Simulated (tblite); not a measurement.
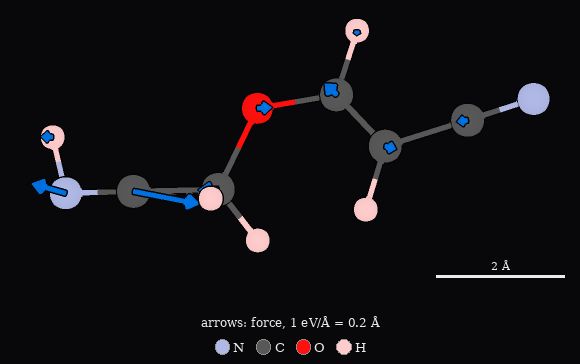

Starting geometry of C5H5N2O (multiplicity 2) with the computed forces as blue arrows. Style: ball-and-stick. Shown at a tilt.

All numbers below come from GFN2-xTB geometry optimisation, gas phase in tblite 0.8.0. 

Q: Is this structure relaxed? If not, where do the atoms go?

A: It isn't relaxed: the largest force vector, on a C atom, is 6.29 eV/Å. The final displacements have little in common with the starting forces (cosine between the two patterns −0.02). Over 51 geometry steps the energy falls by 0.518 eV. An H atom moves most after the best rigid fit: 0.59 Å. Largest moves by element: H 0.59 Å, N 0.39 Å, C 0.31 Å, O 0.16 Å. Near-neighbour distances that change, for instance: C–O 1.370 → 1.336 Å, C–N 1.181 → 1.212 Å, C–C 1.435 → 1.404 Å, C–H 1.100 → 1.084 Å. Among the angles between lasting bonds that change: C–C–N 179.8° → 142.3°, C–N–H 111.4° → 130.1°, O–C–H 107.6° → 110.4°.

Run time: the GFN2-xTB geometry optimisation behind this (13 atoms in its input) took 0.21 s (wall time) on one thread of Arm Neoverse V2, with a peak memory of 0.18 GiB. The host was shared, so the time is rough.
